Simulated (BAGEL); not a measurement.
# C3H6S ((methylthio)ethene): HF/3-21G (density fitting with qzvpp-jkfit)

What is the energy change on altering one bond length of C3H6S ((methylthio)ethene) at HF/3-21G (density fitting with qzvpp-jkfit)? 

The calculation is run with BAGEL 1.2.2.

2 further runs of the same task are left out: 2 set aside as unsound or not needed.

### 1 The structure to begin with

C3H6S has 10 atoms, charge 0, and is taken as a singlet. As SMILES, `C=CSC`. Geometry: relaxed at PBE0-D4/def2-TZVP. This is one conformer, not always the lowest.

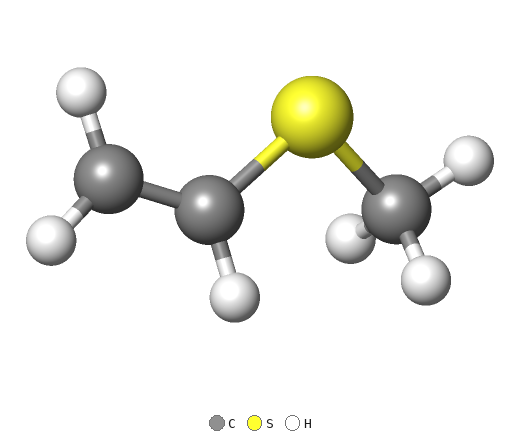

The structure, seen from a chosen angle (carbon grey, sulfur yellow, hydrogen white).

### 2 The energy at HF/3-21G (density fitting with qzvpp-jkfit)

Contents of input.json:

```json
{ "bagel" : [

{
  "title" : "molecule",
  "basis" : "3-21g",
  "df_basis" : "qzvpp-jkfit",
  "angstrom" : "true",
  "geometry" : [
    { "atom" : "C", "xyz" : [   -0.656500,    1.908400,   -0.637400 ] },
    { "atom" : "C", "xyz" : [   -0.509800,    0.669100,   -0.182300 ] },
    { "atom" : "S", "xyz" : [    0.790800,    0.154500,    0.857600 ] },
    { "atom" : "C", "xyz" : [    0.782200,   -1.615100,    0.538900 ] },
    { "atom" : "H", "xyz" : [   -1.531000,    2.179900,   -1.215600 ] },
    { "atom" : "H", "xyz" : [    0.073900,    2.684200,   -0.437900 ] },
    { "atom" : "H", "xyz" : [   -1.252100,   -0.094500,   -0.401500 ] },
    { "atom" : "H", "xyz" : [    1.073700,   -1.835800,   -0.488100 ] },
    { "atom" : "H", "xyz" : [    1.510500,   -2.058900,    1.217900 ] },
    { "atom" : "H", "xyz" : [   -0.198600,   -2.043300,    0.751300 ] }
  ]
},
{ "title" : "hf" },
{ "title" : "print", "file" : "orbitals.molden", "orbitals" : "true" }

]}
```

Command:

```console
$ BAGEL_NUM_THREADS=1 BAGEL input.json > input.out
```

The log of the run:

```text
* using 1 threads per process

  ===============================================================
  ===============================================================

  *** Geometry ***

  { "atom" : "C", "xyz" : [     -1.240605,      3.606353,     -1.204511 ] },
  { "atom" : "C", "xyz" : [     -0.963382,      1.264416,     -0.344497 ] },
  { "atom" : "S", "xyz" : [      1.494395,      0.291963,      1.620629 ] },
  { "atom" : "C", "xyz" : [      1.478144,     -3.052097,      1.018373 ] },
  { "atom" : "H", "xyz" : [     -2.893171,      4.119414,     -2.297151 ] },
  { "atom" : "H", "xyz" : [      0.139651,      5.072403,     -0.827511 ] },
  { "atom" : "H", "xyz" : [     -2.366126,     -0.178579,     -0.758725 ] },
  { "atom" : "H", "xyz" : [      2.028999,     -3.469159,     -0.922375 ] },
  { "atom" : "H", "xyz" : [      2.854431,     -3.890757,      2.301497 ] },
  { "atom" : "H", "xyz" : [     -0.375300,     -3.861277,      1.419751 ] },

  Number of auxiliary basis functions:      461

  Since a DF basis is specified, we compute 2- and 3-index integrals:
    o Being stored without compression. Storage requirement is 0.010 GB

  Number of basis functions:       52
  Number of electrons      :       40

    * METHOD: MOLECULE                             0.14

  *** RHF ***

  === Nuclear Repulsion ===
   154.0042642880

      * DIIS with orbital gradients will be used.

  === RHF iteration (3-21g) ===
      0       -511.90852491          0.01477154           0.03
      1       -511.96291335          0.00460969           0.03
      2       -511.96830336          0.00167259           0.03
      3       -511.96919313          0.00037590           0.03
      4       -511.96924565          0.00011400           0.03
      5       -511.96925725          0.00003341           0.03
      6       -511.96925812          0.00001063           0.03
      7       -511.96925819          0.00000337           0.03
      8       -511.96925820          0.00000081           0.03
      9       -511.96925820          0.00000028           0.03
     10       -511.96925820          0.00000011           0.03
     11       -511.96925820          0.00000003           0.03
     12       -511.96925820          0.00000001           0.03
     13       -511.96925820          0.00000000           0.03
    * SCF iteration converged.

    * Permanent dipole moment:
           (    0.337902,     0.498019,     0.365370) a.u.

    * METHOD: HF                                   0.50

    * METHOD: PRINT                                0.01

  ===============================================================
```

Run time: 0.8 s. Hardware: 1 thread of Arm Neoverse V2, shared host.

### 3 The distorted shape

Contents of input.json:

```json
{ "bagel": [

{
  "title": "molecule",
  "basis": "3-21g",
  "df_basis": "qzvpp-jkfit",
  "angstrom": "true",
  "geometry": [
    { "atom": "C", "xyz": [       0.520498,       2.422257,      -0.892288 ] },
    { "atom": "C", "xyz": [       0.667198,       1.182957,      -0.437188 ] },
    { "atom": "S", "xyz": [       1.967798,       0.668357,       0.602712 ] },
    { "atom": "C", "xyz": [       1.959198,      -1.101243,       0.284012 ] },
    { "atom": "H", "xyz": [      -0.354002,       2.693757,      -1.470488 ] },
    { "atom": "H", "xyz": [       1.250898,       3.198057,      -0.692788 ] },
    { "atom": "H", "xyz": [      -0.075102,       0.419357,      -0.656388 ] },
    { "atom": "H", "xyz": [       2.250698,      -1.321943,      -0.742988 ] },
    { "atom": "H", "xyz": [       2.687498,      -1.545043,       0.963012 ] },
    { "atom": "H", "xyz": [      -0.198600,      -2.043300,       0.751300 ] }
  ]
},

{ "title": "hf" },

{ "title": "print", "file": "orbitals.molden", "orbitals": "true" }

]}
```

Command:

```console
$ BAGEL_NUM_THREADS=1 BAGEL input.json > input.out
```

The log of the run:

```text
* using 1 threads per process

  ===============================================================
  ===============================================================

  *** Geometry ***

  { "atom" : "C", "xyz" : [      0.983599,      4.577402,     -1.686180 ] },
  { "atom" : "C", "xyz" : [      1.260821,      2.235465,     -0.826166 ] },
  { "atom" : "S", "xyz" : [      3.718599,      1.263012,      1.138961 ] },
  { "atom" : "C", "xyz" : [      3.702348,     -2.081048,      0.536705 ] },
  { "atom" : "H", "xyz" : [     -0.668967,      5.090463,     -2.778820 ] },
  { "atom" : "H", "xyz" : [      2.363855,      6.043452,     -1.309180 ] },
  { "atom" : "H", "xyz" : [     -0.141922,      0.792470,     -1.240394 ] },
  { "atom" : "H", "xyz" : [      4.253203,     -2.498110,     -1.404044 ] },
  { "atom" : "H", "xyz" : [      5.078635,     -2.919708,      1.819829 ] },
  { "atom" : "H", "xyz" : [     -0.375300,     -3.861277,      1.419751 ] },

  Number of auxiliary basis functions:      461

  Since a DF basis is specified, we compute 2- and 3-index integrals:
    o Being stored without compression. Storage requirement is 0.010 GB

  Number of basis functions:       52
  Number of electrons      :       40

    * METHOD: MOLECULE                             0.13

  *** RHF ***

  === Nuclear Repulsion ===
   150.7625793832

      * DIIS with orbital gradients will be used.

  === RHF iteration (3-21g) ===
      0       -511.69374484          0.01414181           0.03
      1       -511.74956305          0.00479969           0.03
      2       -511.75623136          0.00181036           0.03
      3       -511.75762298          0.00050636           0.03
      4       -511.75778004          0.00021189           0.03
      5       -511.75782730          0.00005758           0.03
      6       -511.75783130          0.00002504           0.03
      7       -511.75783168          0.00001207           0.03
      8       -511.75783179          0.00000275           0.03
      9       -511.75783180          0.00000117           0.03
     10       -511.75783180          0.00000056           0.03
     11       -511.75783180          0.00000021           0.03
     12       -511.75783180          0.00000008           0.03
     13       -511.75783180          0.00000004           0.03
     14       -511.75783180          0.00000002           0.03
     15       -511.75783180          0.00000001           0.03
    * SCF iteration converged.

    * Permanent dipole moment:
           (   -0.305644,    -0.163622,     0.544732) a.u.

    * METHOD: HF                                   0.55

    * METHOD: PRINT                                0.01

  ===============================================================
```

Wall time 0.86 s (1 thread of Arm Neoverse V2, shared host).

### 4 Outcome

Level: HF/3-21G (density fitting with qzvpp-jkfit).

```
                                                          quantity          value
                                         first shape: total energy  -511.96926 Eh
                                        first shape: dipole moment         1.79 D
                                          first shape: HOMO energy       -8.60 eV
                                          first shape: LUMO energy        4.59 eV
                                        first shape: HOMO–LUMO gap       13.18 eV
                                     distorted shape: total energy  -511.75783 Eh
                                    distorted shape: dipole moment         1.64 D
                                      distorted shape: HOMO energy       -8.15 eV
                                      distorted shape: LUMO energy        0.51 eV
                                    distorted shape: HOMO–LUMO gap        8.66 eV
energy change with the C4–H10 bond stretched from 1.091 to 2.400 Å       5.753 eV
```

What this shows: One bond (distorted shape) is far stretched, which a spin-restricted single reference describes badly; a broken-symmetry solution may lie lower. With the C4–H10 bond stretched from 1.091 to 2.400 Å the energy rises by 5.75 eV (555 kJ/mol). The first shape isn't relaxed at this level, so the change isn't measured from a minimum. A restricted reference can't describe the breaking bond well at this length.
